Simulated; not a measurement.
# A thicker film of MgTe (10-10) from two thinner ones

In a field along its normal an insulating film takes a dipole p. Written as a length, p/(ε₀AE), it should grow by 1 − 1/ε for each ångström added.

**Method.** Plane waves with PAW datasets (the program's set soft_2), LDA; wurtzite films relaxed at a bulk in-plane lattice constant near the measured one, then held in weak fields of both signs with a dipole correction (A is the cell's area, E the outer field).

```tsv
run	distance between the outer atoms (Å)	p/(ε₀AE) (Å)
3 units	9.489	9.953
4 units	13.343	13.129
6 units	21.079	?
```

**Question.** What value belongs in the row marked “?”, and how far can the other rows tell?

Two rows fix a line: slope = (13.129 − 9.953) / (13.343 − 9.489) = 0.8241, intercept 2.1331. That slope means ε = 1/(1 − 0.8241) = 5.69. At 21.079 it gives 0.8241 × 21.079 + 2.1331 = 19.504 Å, beyond the rows fitted. Rounding of the rows alone allows about ±0.005 Å there; two rows can't show whether the line holds.

The run itself gives 19.489 Å: a miss of −0.015 Å, or 0.1 % of the value. The length is met to within 1 %, though ε is more sensitive than the length: the two thickest films give ε = 5.62.

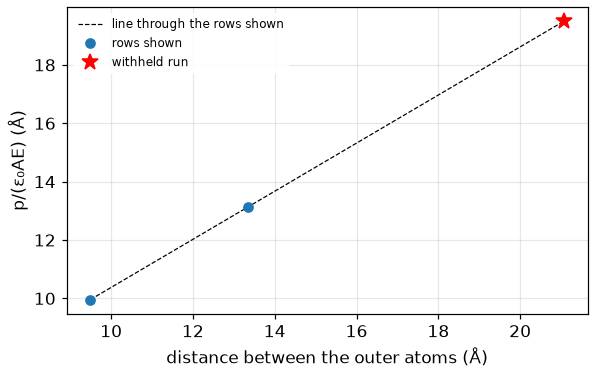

The fit and the withheld run.

Caveats: This is the electronic response alone. A unit is one step of the cut along the normal (a plane, a pair of planes or a cell), and the layers relax along it, away from their bulk spacing where the functional's lattice constant differs from the one held.

Wall times in the study that this comes from, which may hold more runs than are used here (LDA, MgTe, k-mesh 6×4×1, cutoff 420 eV), all on 4 threads of Arm Neoverse V1, shared host:

| run | atoms | runs | wall time |
| --- | --- | --- | --- |
| relaxation of atoms | 12 | 3 | 1.8 to 3 min each |
| SCF | 12 | 3 | 39 to 41 s each |
| relaxation of atoms | 16 | 1 | 6.3 min |
| SCF | 16 | 3 | 73 to 75 s each |
| relaxation of atoms | 24 | 3 | 8.2 to 14 min each |
| SCF and DOS | 24 | 1 | 2.6 min |
| SCF | 24 | 2 | 2.7 min each |

[Logs are printed without paths, hosts, clocks, repeated set-up lines and the standing remarks that a program may print on its own settings, such as how far it seeks lower states.]
